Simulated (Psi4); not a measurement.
# One shape, several levels: triplet SiH3Cl

We compute a comparison of 3 runs (UHF/STO-3G, UHF/3-21G, UB3LYP/6-31G*) of triplet SiH3Cl. 

Program for the calculation: Psi4 1.11.

### 1 Starting point

The species is SiH3Cl (5 atoms), meant as a triplet with charge 0. As SMILES of the parent species, `[SiH3]Cl`. The shape is that of a PBE0-D4/def2-TZVP optimisation. That shape belongs to the parent species and isn't relaxed for this state.

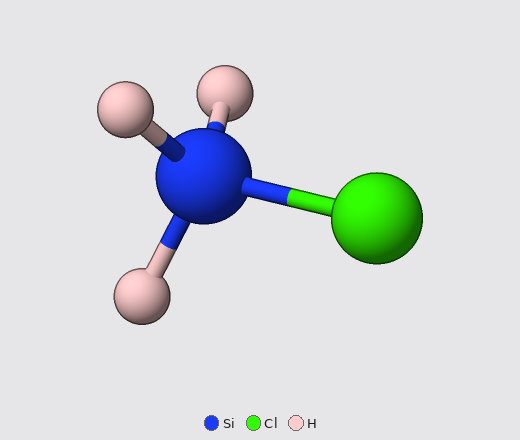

Viewed from a chosen angle; silicon blue, chlorine green, hydrogen pink.

### 2 The energy at UHF/STO-3G (run 1)

clh3si.xyz

```xyz
5
ClH3Si
Si    -0.112000     0.018600    -0.030900
Cl     1.838300    -0.513500     0.329900
H     -0.950900    -0.488300     1.079100
H     -0.534700    -0.585700    -1.314900
H     -0.190800     1.495400    -0.104700
```

job.py

```python
import psi4

psi4.set_memory('1600 MB')
psi4.set_num_threads(1)
psi4.core.set_output_file('run.log', False)

with open('clh3si.xyz') as f:
    atoms = ''.join(f.readlines()[2:])
mol = psi4.geometry('0 3\n' + atoms + 'symmetry c1\nno_reorient\nno_com')

psi4.set_options({
    'basis': 'STO-3G',
    'reference': 'uhf',
    'puream': True,
    'e_convergence': 1e-09,
    'd_convergence': 1e-08,
    'scf_type': 'pk',
    'maxiter': 100,
})

result, w = psi4.energy('hf', molecule=mol, return_wfn=True)
psi4.oeprop(w, 'LOWDIN_CHARGES', 'QUADRUPOLE', 'MULLIKEN_CHARGES')
print(f'hf energy: {result:.10f} Eh')
for k, v in sorted(psi4.core.scalar_variables().items()):
    print(f'{k:45s} {v:18.10f}')
```

Started as:

```console
$ python job.py
```

run.log:

```text
[...]
  Running in c1 symmetry.
[...]
  Nuclear repulsion =   86.337218216617615
[...]
  Multiplicity = 3
[...]
  Nalpha       = 18
  Nbeta        = 16
[...]
    Number of basis functions: 21
[...]
   @UHF iter   1:  -741.50570439807802   -9.53594e-01   7.05543e-03 DIIS/ADIIS
[...]
   @UHF iter  16:  -741.62052403542214   -6.59384e-12   9.71118e-09 DIIS
[...]
   @S^2 Observed:                2.001663701E+00
[...]
  @UHF Final Energy:  -741.62052403542214
   => Energetics <=
    Nuclear Repulsion Energy =             86.3372182166176145
    One-Electron Energy =               -1201.4240069909328668
    Two-Electron Energy =                 373.4662647388930736
    Total Energy =                       -741.6205240354221360
  UHF NO Occupations:
  HONO-2 :   16  A 1.9994978
  HONO-1 :   17  A 1.0000000
[...]
 Multipole Moments:
 ------------------------------------------------------------------------------------
     Multipole            Electronic (a.u.)      Nuclear  (a.u.)        Total (a.u.)
 ------------------------------------------------------------------------------------
 L = 1.  Multiply by 2.5417464519 to convert [e a0] to [Debye]
 Dipole X            :        -52.2524867           52.9249927            0.6725060
 Dipole Y            :         15.0055952          -15.2079489           -0.2023537
 Dipole Z            :         -8.9798337            9.1372038            0.1573700
 Magnitude           :                                                    0.7197060
 L = 2.  Multiply by 1.3450342976 to convert [e a0^2] to [Debye ang]
 Quadrupole XX       :       -227.7221646          210.1608529          -17.5613117
 Quadrupole XY       :         55.3742192          -55.6530053           -0.2787860
[...]
  Mulliken Charges: (a.u.)
   Center  Symbol    Alpha    Beta     Spin     Total
       1    SI     7.24354  6.35065  0.89289  0.40582
       2    CL     8.99105  7.88858  1.10247  0.12037
       3     H     0.59924  0.56724  0.03200 -0.16648
       4     H     0.58302  0.59688 -0.01386 -0.17991
       5     H     0.58315  0.59665 -0.01350 -0.17980
   Total alpha = 18.00000, Total beta = 16.00000, Total charge =  0.00000
  Lowdin Charges: (a.u.)
   Center  Symbol    Alpha    Beta     Spin     Total
       1    SI     7.25258  6.41742  0.83516  0.33001
[...]
```

On the terminal:

```text
hf energy: -741.6205240354 Eh
CURRENT ENERGY                                   -741.6205240354
CURRENT REFERENCE ENERGY                         -741.6205240354
DD SOLVATION ENERGY                                 0.0000000000
HF KINETIC ENERGY                                 730.5198570189
HF POTENTIAL ENERGY                             -1472.1403810543
HF TOTAL ENERGY                                  -741.6205240354
HF VIRIAL RATIO                                     2.0151955719
NUCLEAR REPULSION ENERGY                           86.3372182166
ONE-ELECTRON ENERGY                             -1201.4240069909
PCM POLARIZATION ENERGY                             0.0000000000
PE ENERGY                                           0.0000000000
SCF ITERATION ENERGY                             -741.6205240354
SCF ITERATIONS                                     16.0000000000
SCF TOTAL ENERGY                                 -741.6205240354
TWO-ELECTRON ENERGY                               373.4662647389
```

It took 2.3 s on 1 thread of Intel Xeon Platinum 8259CL at 2.50GHz (Skylake/Cascade Lake), shared host; peak memory 0.18 GiB.

### 3 A single-point energy at UHF/3-21G (run 2)

calc.dat

```
memory 1600 mb

molecule {
  0 3
  Si    -0.21164933     0.03514891    -0.05839254
  Cl     3.47388353    -0.97037436     0.62342065
  H     -1.79694057    -0.92275327     2.03920346
  H     -1.01043656    -1.10681259    -2.48480088
  H     -0.36055974     2.82589645    -0.19785433
  units au
  symmetry c1
  no_reorient
  no_com
}

set {
  basis 3-21G
  reference uhf
  puream true
  e_convergence 1e-09
  d_convergence 1e-08
  scf_type pk
  maxiter 100
}

E, wfn = energy('scf', return_wfn=True)
```

Started as:

```console
$ psi4 -i calc.dat -o calc.out -n 1
```

calc.out:

```text
[...]
  Running in c1 symmetry.
[...]
  Nuclear repulsion =   86.337218276030725
[...]
  Multiplicity = 3
[...]
  Nalpha       = 18
  Nbeta        = 16
[...]
    Number of basis functions: 32
[...]
   @UHF iter   1:  -746.13823385745957   -5.77592e-02   3.85903e-03 DIIS/ADIIS
[...]
   @UHF iter  18:  -746.18034111363932   -6.59384e-12   7.90330e-09 DIIS
[...]
   @S^2 Observed:                2.007330026E+00
[...]
    Orbital Energies [Eh]
    ---------------------
    Alpha Occupied:
       1A   -104.224099     2A    -68.273898     3A    -10.624056
       4A     -8.100814     5A     -8.082716     6A     -8.076166
       7A     -6.098386     8A     -4.199862     9A     -4.189960
      10A     -4.189777    11A     -1.260975    12A     -0.771111
      13A     -0.659183    14A     -0.611896    15A     -0.603784
      16A     -0.481953    17A     -0.465317    18A     -0.153387
    Alpha Virtual:
      19A      0.191211    20A      0.198931    21A      0.262955
      22A      0.426331    23A      0.473476    24A      0.478267
      25A      0.479737    26A      0.678249    27A      0.704074
[...]
  @UHF Final Energy:  -746.18034111363932
   => Energetics <=
    Nuclear Repulsion Energy =             86.3372182760307254
    One-Electron Energy =               -1204.1709970363981483
    Two-Electron Energy =                 371.6534376467281504
    Total Energy =                       -746.1803411136393152
  UHF NO Occupations:
  HONO-2 :   16  A 1.9978515
  HONO-1 :   17  A 1.0000000
[...]
 Multipole Moments:
 ------------------------------------------------------------------------------------
     Multipole            Electronic (a.u.)      Nuclear  (a.u.)        Total (a.u.)
 ------------------------------------------------------------------------------------
 L = 1.  Multiply by 2.5417464519 to convert [e a0] to [Debye]
 Dipole X            :        -51.8429191           52.9249925            1.0820734
 Dipole Y            :         14.8754739          -15.2079488           -0.3324749
 Dipole Z            :         -8.8733572            9.1372037            0.2638466
 Magnitude           :                                                    1.1623413
[...]
```

Run time: 3.6 s. Hardware: 1 thread of Intel Xeon Platinum 8259CL at 2.50GHz (Skylake/Cascade Lake), shared host; peak memory 0.18 GiB.

### 4 Energy and forces at UB3LYP/6-31G(d) (Cartesian functions) (run 3)

input.json

```json
{
 "schema_name": "qcschema_input",
 "schema_version": 1,
 "molecule": {
  "schema_name": "qcschema_molecule",
  "schema_version": 2,
  "symbols": ["Si", "Cl", "H", "H", "H"],
  "geometry": [-0.21164933, 0.03514891, -0.05839254, 3.47388353, -0.97037436, 0.62342065, -1.79694057, -0.92275327, 2.03920346, -1.01043656, -1.10681259, -2.48480088, -0.36055974, 2.82589645, -0.19785433],
  "molecular_charge": 0,
  "molecular_multiplicity": 3,
  "fix_symmetry": "c1"
 },
 "driver": "gradient",
 "model": {
  "method": "b3lyp",
  "basis": "6-31G*"
 },
 "keywords": {
  "reference": "uks",
  "puream": false,
  "e_convergence": 1e-09,
  "d_convergence": 1e-08,
  "scf_type": "pk",
  "dft_radial_points": 99,
  "dft_spherical_points": 590,
  "maxiter": 100,
  "scf_properties": ["MAYER_INDICES", "LOWDIN_CHARGES", "DIPOLE"]
 }
}
```

Started as:

```console
$ psi4 --qcschema input.json -n 1 --memory 1600MB
```

stdout:

```text
[...]
  Running in c1 symmetry.
[...]
  Nuclear repulsion =   86.337218276030725
[...]
  Multiplicity = 3
[...]
  Nalpha       = 18
  Nbeta        = 16
[...]
    Number of basis functions: 44
[...]
   @UKS iter   1:  -751.21222443684167    5.20609e-02   5.75367e-03 ADIIS/DIIS
[...]
   @UKS iter  21:  -751.27029111443994   -1.13687e-12   5.85227e-09 DIIS
[...]
   @S^2 Observed:                2.003860644E+00
[...]
  @UKS Final Energy:  -751.27029111443994
   => Energetics <=
    Nuclear Repulsion Energy =             86.3372182760307254
    One-Electron Energy =               -1209.0985509862116487
    Two-Electron Energy =                 411.9590638737162180
    DFT Exchange-Correlation Energy =     -40.4680222779750807
    Empirical Dispersion Energy =           0.0000000000000000
    VV10 Nonlocal Energy =                  0.0000000000000000
    Total Energy =                       -751.2702911144399422
[...]
 Multipole Moments:
 ------------------------------------------------------------------------------------
     Multipole            Electronic (a.u.)      Nuclear  (a.u.)        Total (a.u.)
 ------------------------------------------------------------------------------------
 L = 1.  Multiply by 2.5417464519 to convert [e a0] to [Debye]
 Dipole X            :          5.3996719           -4.9863141            0.4133578
 Dipole Y            :         -1.5828406            1.3603234           -0.2225172
 Dipole Z            :          1.1874970           -0.9222995            0.2651975
 Magnitude           :                                                    0.5391737
[...]
  -Total Gradient:
     Atom            X                  Y                   Z
    ------   -----------------  -----------------  -----------------
       1        0.077735145254    -0.035267748086     0.038545557275
       2       -0.093609019067     0.026543012495    -0.019043598322
       3        0.010517421817     0.004701175418    -0.011075247966
       4        0.003558748544     0.007332453007    -0.001115647691
       5        0.001798894977    -0.003309138370    -0.007311205810
[...]
```

The result, in JSON:

```text
{
 "driver": "gradient",
 "model": {
  "method": "b3lyp",
  "basis": "6-31G*"
 },
 "success": true,
 "return_result": [0.0777351452541464, -0.035267748086377324, 0.03854555727510355, -0.09360901906669601, 0.02654301249543365, -0.01904359832207593, 0.010517421817466455, 0.004701175417680781, -0.011075247965642146, 0.003558748544429023, 0.00733245300671756, -0.0011156476907173002, 0.0017988949771899198, -0.0033091383699903887, -0.007311205809656045],
 "properties": {
  "calcinfo_nbasis": 44,
  "calcinfo_nmo": 44,
  "calcinfo_nalpha": 18,
  "calcinfo_nbeta": 16,
  "calcinfo_natom": 5,
  "nuclear_repulsion_energy": 86.33721827603073,
  "return_energy": -751.2702911144399,
  "return_gradient": [0.0777351452541464, -0.035267748086377324, 0.03854555727510355, -0.09360901906669601, 0.02654301249543365, -0.01904359832207593, 0.010517421817466455, 0.004701175417680781, -0.011075247965642146, 0.003558748544429023, 0.00733245300671756, -0.0011156476907173002, 0.0017988949771899198, -0.0033091383699903887, -0.007311205809656045],
  "scf_one_electron_energy": -1209.0985509862116,
  "scf_two_electron_energy": 411.9590638737162,
  "scf_xc_energy": -40.46802227797508,
  "scf_dipole_moment": [0.4133577675273603, -0.22251719639242618, 0.2651974820796519],
  "scf_total_energy": -751.2702911144399,
  "scf_total_gradient": [0.0777351452541464, -0.035267748086377324, 0.03854555727510355, -0.09360901906669601, 0.02654301249543365, -0.01904359832207593, 0.010517421817466455, 0.004701175417680781, -0.011075247965642146, 0.003558748544429023, 0.00733245300671756, -0.0011156476907173002, 0.0017988949771899198, -0.0033091383699903887, -0.007311205809656045],
  "scf_iterations": 21
 }
}
```

It took 29 s on 1 thread of Intel Xeon Platinum 8259CL at 2.50GHz (Skylake/Cascade Lake), shared host; peak memory 0.54 GiB.

### 5 The series

```
run                                level      task  Cartesian functions  energy (Eh)  dipole moment (D)  HOMO energy (eV)  LUMO energy (eV)  wall time
  1                           UHF/STO-3G    energy                   no  -741.620524               1.83             -0.36             -0.02      2.3 s
  2                            UHF/3-21G    energy                   no  -746.180341               2.95             -4.17             -3.41      3.6 s
  3  UB3LYP/6-31G* (Cartesian functions)  gradient                  yes  -751.270291               1.37             -2.06                 –       29 s
```

### 6 Summary of results

| quantity | value |
| --- | --- |
| run 3: total energy | -751.27029 Eh |
| run 3: dipole moment | 1.37 D |
| run 3: HOMO energy (highest over α and β) | -2.06 eV |
| run 3: ⟨S²⟩ | 2.004 |
| run 3: largest force on an atom | 5.098 eV/Å |

What this shows: The dipole moment (its size) runs from 1.37 D (UB3LYP/6-31G*) to 2.95 D (UHF/3-21G). The two ends differ in method and basis. In run 1 the basis is minimal, so the values are rough. All runs together took 34 s, the longest 29 s.
